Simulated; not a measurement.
**Run report: BHCl2, molecular dynamics (part 1 of 3)**

BHCl2, computed with RKS PBE0-D4/6-31G.

It belongs to a series of runs on one base structure; here: dynamics from the start.

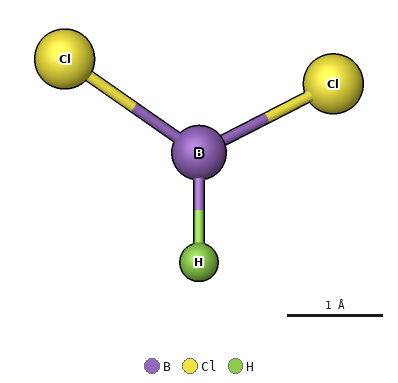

Figure 1. The starting structure (ball-and-stick view, seen at a tilt).

## Results in brief

```csv
quantity,value
outcome,finished
mean temperature over the second half,1403 K
trajectory,"150 steps, 150 fs"
ensemble,nvt_langevin
temperature in the input,1500.0 K
time step,1.0 fs
potential energy (last step),−25728.2758 eV
mean-field energy (last step),−25728.2097 eV
largest force (length of the vector) (last step),1.991 eV/Å
hardware,"1 thread of Arm Neoverse V1, 24 GiB of memory available, shared host"
wall time,2.5 min
peak memory,0.086 GiB
```

So short a trajectory is not equilibrated. The logged temperature at the start can lie below the typed one, since it is counted over all degrees of freedom.

## The input
```yaml
crystal:
  periodic: [false, false, false]
  atoms:
    - { symbol: B, position_ang: [-0.02169, 0.0, 0.012512] }
    - { symbol: Cl, position_ang: [-0.007076, 0.0, 1.78814] }
    - { symbol: H, position_ang: [1.000597, 0.0, -0.577711] }
    - { symbol: Cl, position_ang: [-1.552131, 0.0, -0.887941] }
basis:
  gaussian: { orbitals: "6-31G" }
hamiltonian:
  xc: pbe0
  dispersion: d4
md:
  timestep: 1.0
  n_steps: 150
  ensemble: nvt_langevin
  temperature: 1500.0
  initial_velocities: maxwell_boltzmann
  seed: 57028
  friction: 0.05
  masses: [{ species: H, mass: 3.016 }]
```

Command:
```bash
dft run input.yaml --threads 1 --pin off --max-ram 2048MiB --backend cpu --events-out ev --progress --plain --runs-dir out
```

## Output
```
Engine: dft, aarch64-unknown-linux-gnu
Functional definition: PBE0
  parameter a = 0.25
  parameter kappa = 0.804
  parameter beta = 0.06672455060314922
  exchange = (1 - a)*pbe_x(kappa = kappa, mu = beta*pi^2/3) + a*exact_x
  correlation = pbe_c(beta = beta)
463 factors; integrals over basis functions are off by at most 2.3e-4 eV
mean field evaluation 1: about -25728.0504 eV, gradient 1.0e1 eV
mean field evaluation 2: about -25727.9808 eV, gradient 1.2e1 eV
mean field evaluation 4: about -25728.3780 eV, gradient 1.9e-1 eV
mean field evaluation 8: about -25728.3779 eV, gradient 2.1e-4 eV
mean field -25728.37791970 eV, -945.5004492282 hartree, gradient 1.9e-5 eV, S^2 0.000000; 0 other end points of the search recorded, 0 dependent functions left out
the calculation of the forces begins
reference -25728.37793613 eV, -945.5004498318 hartree; 20, 20 occupied and 17, 17 virtual orbitals, 463 factors
md step     0: t =     0.00 fs  T =  1125.0 K  F+E_penalty+E_count = -25728.44346540 eV  E_kin = 0.581670 eV  (21 SCF iters)
these checks for a lower state are left out or cut short: starts, cluster_reference, orbital_swaps, neighbouring_geometries, increment
463 factors; integrals over basis functions are off by at most 2.3e-4 eV
mean field evaluation 16: about -25728.3723 eV, gradient 5.8e-6 eV
mean field -25728.37229580 eV, -945.5002425535 hartree, gradient 8.4e-6 eV, S^2 0.000000; 0 other end points of the search recorded, 0 dependent functions left out
the calculation of the forces begins
reference -25728.37231219 eV, -945.5002431560 hartree; 20, 20 occupied and 17, 17 virtual orbitals, 463 factors
md step     1: t =     1.00 fs  T =  1286.6 K  F+E_penalty+E_count = -25728.43789117 eV  E_kin = 0.665205 eV  (24 SCF iters, 3 dispersion substeps)
[... from here on the SCF iterations and repeated set-up lines of each step are left out, up to the last step ...]
md step     2: t =     2.00 fs  T =  1682.0 K  F+E_penalty+E_count = -25728.42142610 eV  E_kin = 0.869672 eV  (23 SCF iters, 3 dispersion substeps)
md step     3: t =     3.00 fs  T =  1843.6 K  F+E_penalty+E_count = -25728.38969958 eV  E_kin = 0.953208 eV  (23 SCF iters, 3 dispersion substeps)
md step     4: t =     4.00 fs  T =  2058.8 K  F+E_penalty+E_count = -25728.33535910 eV  E_kin = 1.064497 eV  (23 SCF iters, 3 dispersion substeps)
md step     5: t =     5.00 fs  T =  2512.8 K  F+E_penalty+E_count = -25728.25635621 eV  E_kin = 1.299214 eV  (23 SCF iters, 3 dispersion substeps)
md step     6: t =     6.00 fs  T =  2145.0 K  F+E_penalty+E_count = -25728.16227799 eV  E_kin = 1.109075 eV  (23 SCF iters, 3 dispersion substeps)
md step     7: t =     7.00 fs  T =  2311.9 K  F+E_penalty+E_count = -25728.06547986 eV  E_kin = 1.195340 eV  (23 SCF iters, 3 dispersion substeps)
md step     8: t =     8.00 fs  T =  2063.0 K  F+E_penalty+E_count = -25727.97331934 eV  E_kin = 1.066650 eV  (24 SCF iters, 3 dispersion substeps)
md step     9: t =     9.00 fs  T =  1612.9 K  F+E_penalty+E_count = -25727.90109529 eV  E_kin = 0.833926 eV  (24 SCF iters, 3 dispersion substeps)
md step    10: t =    10.00 fs  T =  1702.5 K  F+E_penalty+E_count = -25727.84515796 eV  E_kin = 0.880261 eV  (23 SCF iters, 3 dispersion substeps)
md step    11: t =    11.00 fs  T =  1633.0 K  F+E_penalty+E_count = -25727.79841427 eV  E_kin = 0.844350 eV  (23 SCF iters, 3 dispersion substeps)
md step    12: t =    12.00 fs  T =  1580.6 K  F+E_penalty+E_count = -25727.76109461 eV  E_kin = 0.817248 eV  (23 SCF iters, 3 dispersion substeps)
md step    13: t =    13.00 fs  T =  1615.6 K  F+E_penalty+E_count = -25727.72543467 eV  E_kin = 0.835318 eV  (22 SCF iters, 3 dispersion substeps)
md step    14: t =    14.00 fs  T =  1492.5 K  F+E_penalty+E_count = -25727.70512574 eV  E_kin = 0.771667 eV  (24 SCF iters, 3 dispersion substeps)
md step    15: t =    15.00 fs  T =  1678.5 K  F+E_penalty+E_count = -25727.72518912 eV  E_kin = 0.867828 eV  (23 SCF iters, 3 dispersion substeps)
md step    16: t =    16.00 fs  T =  1911.1 K  F+E_penalty+E_count = -25727.76991745 eV  E_kin = 0.988112 eV  (22 SCF iters, 3 dispersion substeps)
md step    17: t =    17.00 fs  T =  1399.5 K  F+E_penalty+E_count = -25727.82937178 eV  E_kin = 0.723593 eV  (23 SCF iters, 3 dispersion substeps)
md step    18: t =    18.00 fs  T =  1628.7 K  F+E_penalty+E_count = -25727.91800199 eV  E_kin = 0.842100 eV  (22 SCF iters, 3 dispersion substeps)
md step    19: t =    19.00 fs  T =  1061.8 K  F+E_penalty+E_count = -25728.00350173 eV  E_kin = 0.548971 eV  (23 SCF iters, 3 dispersion substeps)
md step    20: t =    20.00 fs  T =  1138.6 K  F+E_penalty+E_count = -25728.07297071 eV  E_kin = 0.588708 eV  (23 SCF iters, 3 dispersion substeps)
md step    21: t =    21.00 fs  T =   987.8 K  F+E_penalty+E_count = -25728.14539155 eV  E_kin = 0.510742 eV  (23 SCF iters, 3 dispersion substeps)
md step    22: t =    22.00 fs  T =  1398.2 K  F+E_penalty+E_count = -25728.21902513 eV  E_kin = 0.722945 eV  (23 SCF iters, 3 dispersion substeps)
md step    23: t =    23.00 fs  T =  1373.5 K  F+E_penalty+E_count = -25728.28783529 eV  E_kin = 0.710176 eV  (23 SCF iters, 3 dispersion substeps)
md step    24: t =    24.00 fs  T =  1708.5 K  F+E_penalty+E_count = -25728.34000273 eV  E_kin = 0.883369 eV  (22 SCF iters, 3 dispersion substeps)
md step    25: t =    25.00 fs  T =  1352.3 K  F+E_penalty+E_count = -25728.36327667 eV  E_kin = 0.699171 eV  (21 SCF iters, 3 dispersion substeps)
md step    26: t =    26.00 fs  T =  1259.2 K  F+E_penalty+E_count = -25728.36434944 eV  E_kin = 0.651052 eV  (21 SCF iters, 3 dispersion substeps)
md step    27: t =    27.00 fs  T =   890.1 K  F+E_penalty+E_count = -25728.36287851 eV  E_kin = 0.460227 eV  (22 SCF iters, 3 dispersion substeps)
md step    28: t =    28.00 fs  T =  1061.0 K  F+E_penalty+E_count = -25728.35565891 eV  E_kin = 0.548570 eV  (22 SCF iters, 3 dispersion substeps)
md step    29: t =    29.00 fs  T =   595.6 K  F+E_penalty+E_count = -25728.34083686 eV  E_kin = 0.307945 eV  (22 SCF iters, 3 dispersion substeps)
md step    30: t =    30.00 fs  T =   385.7 K  F+E_penalty+E_count = -25728.32404549 eV  E_kin = 0.199426 eV  (21 SCF iters, 3 dispersion substeps)
md step    31: t =    31.00 fs  T =   297.3 K  F+E_penalty+E_count = -25728.31094919 eV  E_kin = 0.153740 eV  (22 SCF iters, 3 dispersion substeps)
md step    32: t =    32.00 fs  T =   678.0 K  F+E_penalty+E_count = -25728.30128325 eV  E_kin = 0.350542 eV  (22 SCF iters, 3 dispersion substeps)
md step    33: t =    33.00 fs  T =   625.2 K  F+E_penalty+E_count = -25728.27716254 eV  E_kin = 0.323230 eV  (22 SCF iters, 3 dispersion substeps)
md step    34: t =    34.00 fs  T =   546.2 K  F+E_penalty+E_count = -25728.24064685 eV  E_kin = 0.282413 eV  (22 SCF iters, 3 dispersion substeps)
md step    35: t =    35.00 fs  T =   494.8 K  F+E_penalty+E_count = -25728.21319551 eV  E_kin = 0.255825 eV  (22 SCF iters, 3 dispersion substeps)
md step    36: t =    36.00 fs  T =   491.6 K  F+E_penalty+E_count = -25728.19272557 eV  E_kin = 0.254201 eV  (22 SCF iters, 3 dispersion substeps)
md step    37: t =    37.00 fs  T =   387.4 K  F+E_penalty+E_count = -25728.17063205 eV  E_kin = 0.200325 eV  (22 SCF iters, 3 dispersion substeps)
md step    38: t =    38.00 fs  T =   411.9 K  F+E_penalty+E_count = -25728.15020406 eV  E_kin = 0.212967 eV  (21 SCF iters, 3 dispersion substeps)
md step    39: t =    39.00 fs  T =   485.0 K  F+E_penalty+E_count = -25728.13505629 eV  E_kin = 0.250747 eV  (22 SCF iters, 3 dispersion substeps)
md step    40: t =    40.00 fs  T =   632.2 K  F+E_penalty+E_count = -25728.12428257 eV  E_kin = 0.326873 eV  (22 SCF iters, 3 dispersion substeps)
md step    41: t =    41.00 fs  T =   455.1 K  F+E_penalty+E_count = -25728.11311875 eV  E_kin = 0.235310 eV  (23 SCF iters, 3 dispersion substeps)
md step    42: t =    42.00 fs  T =   909.3 K  F+E_penalty+E_count = -25728.09067534 eV  E_kin = 0.470123 eV  (22 SCF iters, 3 dispersion substeps)
md step    43: t =    43.00 fs  T =  1213.4 K  F+E_penalty+E_count = -25728.05348460 eV  E_kin = 0.627363 eV  (22 SCF iters, 3 dispersion substeps)
md step    44: t =    44.00 fs  T =  1067.4 K  F+E_penalty+E_count = -25728.02423516 eV  E_kin = 0.551913 eV  (22 SCF iters, 3 dispersion substeps)
md step    45: t =    45.00 fs  T =  1396.9 K  F+E_penalty+E_count = -25728.02583851 eV  E_kin = 0.722251 eV  (25 SCF iters, 3 dispersion substeps)
md step    46: t =    46.00 fs  T =  1442.4 K  F+E_penalty+E_count = -25728.04468352 eV  E_kin = 0.745796 eV  (25 SCF iters, 3 dispersion substeps)
md step    47: t =    47.00 fs  T =  1173.0 K  F+E_penalty+E_count = -25728.03985884 eV  E_kin = 0.606489 eV  (24 SCF iters, 3 dispersion substeps)
md step    48: t =    48.00 fs  T =   932.9 K  F+E_penalty+E_count = -25728.00830528 eV  E_kin = 0.482344 eV  (25 SCF iters, 3 dispersion substeps)
md step    49: t =    49.00 fs  T =   986.1 K  F+E_penalty+E_count = -25727.96555639 eV  E_kin = 0.509836 eV  (25 SCF iters, 3 dispersion substeps)
md step    50: t =    50.00 fs  T =   867.9 K  F+E_penalty+E_count = -25727.95035468 eV  E_kin = 0.448745 eV  (25 SCF iters, 3 dispersion substeps)
md step    51: t =    51.00 fs  T =   768.8 K  F+E_penalty+E_count = -25727.97085982 eV  E_kin = 0.397503 eV  (25 SCF iters, 3 dispersion substeps)
md step    52: t =    52.00 fs  T =  1376.0 K  F+E_penalty+E_count = -25728.01524549 eV  E_kin = 0.711452 eV  (25 SCF iters, 3 dispersion substeps)
md step    53: t =    53.00 fs  T =  1417.3 K  F+E_penalty+E_count = -25728.05817681 eV  E_kin = 0.732776 eV  (24 SCF iters, 3 dispersion substeps)
md step    54: t =    54.00 fs  T =  1099.8 K  F+E_penalty+E_count = -25728.08696634 eV  E_kin = 0.568630 eV  (25 SCF iters, 3 dispersion substeps)
md step    55: t =    55.00 fs  T =  1548.4 K  F+E_penalty+E_count = -25728.11545664 eV  E_kin = 0.800586 eV  (24 SCF iters, 3 dispersion substeps)
md step    56: t =    56.00 fs  T =  1581.7 K  F+E_penalty+E_count = -25728.13685488 eV  E_kin = 0.817823 eV  (21 SCF iters, 3 dispersion substeps)
md step    57: t =    57.00 fs  T =  1749.6 K  F+E_penalty+E_count = -25728.14922216 eV  E_kin = 0.904602 eV  (24 SCF iters, 3 dispersion substeps)
md step    58: t =    58.00 fs  T =  1782.5 K  F+E_penalty+E_count = -25728.16208705 eV  E_kin = 0.921613 eV  (23 SCF iters, 3 dispersion substeps)
md step    59: t =    59.00 fs  T =  2147.5 K  F+E_penalty+E_count = -25728.17265560 eV  E_kin = 1.110345 eV  (24 SCF iters, 3 dispersion substeps)
md step    60: t =    60.00 fs  T =  2529.7 K  F+E_penalty+E_count = -25728.17123820 eV  E_kin = 1.307956 eV  (23 SCF iters, 3 dispersion substeps)
md step    61: t =    61.00 fs  T =  3236.3 K  F+E_penalty+E_count = -25728.15970781 eV  E_kin = 1.673309 eV  (24 SCF iters, 3 dispersion substeps)
md step    62: t =    62.00 fs  T =  2830.6 K  F+E_penalty+E_count = -25728.13508646 eV  E_kin = 1.463549 eV  (24 SCF iters, 3 dispersion substeps)
md step    63: t =    63.00 fs  T =  2822.5 K  F+E_penalty+E_count = -25728.10337653 eV  E_kin = 1.459350 eV  (23 SCF iters, 3 dispersion substeps)
md step    64: t =    64.00 fs  T =  2475.8 K  F+E_penalty+E_count = -25728.05223681 eV  E_kin = 1.280070 eV  (24 SCF iters, 3 dispersion substeps)
md step    65: t =    65.00 fs  T =  2477.6 K  F+E_penalty+E_count = -25727.96196103 eV  E_kin = 1.281021 eV  (24 SCF iters, 3 dispersion substeps)
md step    66: t =    66.00 fs  T =  1989.3 K  F+E_penalty+E_count = -25727.83238252 eV  E_kin = 1.028567 eV  (24 SCF iters, 3 dispersion substeps)
md step    67: t =    67.00 fs  T =  1944.8 K  F+E_penalty+E_count = -25727.68567515 eV  E_kin = 1.005545 eV  (24 SCF iters, 3 dispersion substeps)
md step    68: t =    68.00 fs  T =  1703.2 K  F+E_penalty+E_count = -25727.55575258 eV  E_kin = 0.880634 eV  (25 SCF iters, 3 dispersion substeps)
md step    69: t =    69.00 fs  T =  1264.4 K  F+E_penalty+E_count = -25727.48328454 eV  E_kin = 0.653749 eV  (24 SCF iters, 3 dispersion substeps)
md step    70: t =    70.00 fs  T =  1334.5 K  F+E_penalty+E_count = -25727.46900878 eV  E_kin = 0.690009 eV  (25 SCF iters, 3 dispersion substeps)
md step    71: t =    71.00 fs  T =  1384.0 K  F+E_penalty+E_count = -25727.49971097 eV  E_kin = 0.715604 eV  (24 SCF iters, 3 dispersion substeps)
md step    72: t =    72.00 fs  T =  2137.9 K  F+E_penalty+E_count = -25727.59772156 eV  E_kin = 1.105397 eV  (24 SCF iters, 3 dispersion substeps)
md step    73: t =    73.00 fs  T =  2169.1 K  F+E_penalty+E_count = -25727.75069498 eV  E_kin = 1.121512 eV  (24 SCF iters, 3 dispersion substeps)
md step    74: t =    74.00 fs  T =  2480.1 K  F+E_penalty+E_count = -25727.90522081 eV  E_kin = 1.282305 eV  (21 SCF iters, 3 dispersion substeps)
md step    75: t =    75.00 fs  T =  2698.4 K  F+E_penalty+E_count = -25728.01366009 eV  E_kin = 1.395179 eV  (24 SCF iters, 3 dispersion substeps)
md step    76: t =    76.00 fs  T =  2607.1 K  F+E_penalty+E_count = -25728.08313179 eV  E_kin = 1.347960 eV  (23 SCF iters, 3 dispersion substeps)
md step    77: t =    77.00 fs  T =  3065.7 K  F+E_penalty+E_count = -25728.11971681 eV  E_kin = 1.585079 eV  (24 SCF iters, 3 dispersion substeps)
md step    78: t =    78.00 fs  T =  3023.1 K  F+E_penalty+E_count = -25728.12207432 eV  E_kin = 1.563045 eV  (22 SCF iters, 3 dispersion substeps)
md step    79: t =    79.00 fs  T =  2721.1 K  F+E_penalty+E_count = -25728.10448135 eV  E_kin = 1.406920 eV  (22 SCF iters, 3 dispersion substeps)
md step    80: t =    80.00 fs  T =  2708.6 K  F+E_penalty+E_count = -25728.07764566 eV  E_kin = 1.400467 eV  (21 SCF iters, 3 dispersion substeps)
md step    81: t =    81.00 fs  T =  2120.9 K  F+E_penalty+E_count = -25728.04595081 eV  E_kin = 1.096594 eV  (21 SCF iters, 3 dispersion substeps)
md step    82: t =    82.00 fs  T =  1683.1 K  F+E_penalty+E_count = -25728.01128331 eV  E_kin = 0.870239 eV  (21 SCF iters, 3 dispersion substeps)
md step    83: t =    83.00 fs  T =  1499.4 K  F+E_penalty+E_count = -25727.98744123 eV  E_kin = 0.775245 eV  (21 SCF iters, 3 dispersion substeps)
md step    84: t =    84.00 fs  T =  1608.0 K  F+E_penalty+E_count = -25727.97576382 eV  E_kin = 0.831401 eV  (22 SCF iters, 3 dispersion substeps)
md step    85: t =    85.00 fs  T =  1729.8 K  F+E_penalty+E_count = -25727.97910803 eV  E_kin = 0.894376 eV  (22 SCF iters, 3 dispersion substeps)
md step    86: t =    86.00 fs  T =  1560.2 K  F+E_penalty+E_count = -25728.00263172 eV  E_kin = 0.806680 eV  (22 SCF iters, 3 dispersion substeps)
md step    87: t =    87.00 fs  T =  1857.8 K  F+E_penalty+E_count = -25728.02154832 eV  E_kin = 0.960566 eV  (24 SCF iters, 3 dispersion substeps)
md step    88: t =    88.00 fs  T =  1984.2 K  F+E_penalty+E_count = -25728.03276783 eV  E_kin = 1.025920 eV  (24 SCF iters, 3 dispersion substeps)
md step    89: t =    89.00 fs  T =  1204.6 K  F+E_penalty+E_count = -25728.05025433 eV  E_kin = 0.622812 eV  (24 SCF iters, 3 dispersion substeps)
md step    90: t =    90.00 fs  T =  1037.1 K  F+E_penalty+E_count = -25728.08689008 eV  E_kin = 0.536198 eV  (24 SCF iters, 3 dispersion substeps)
```
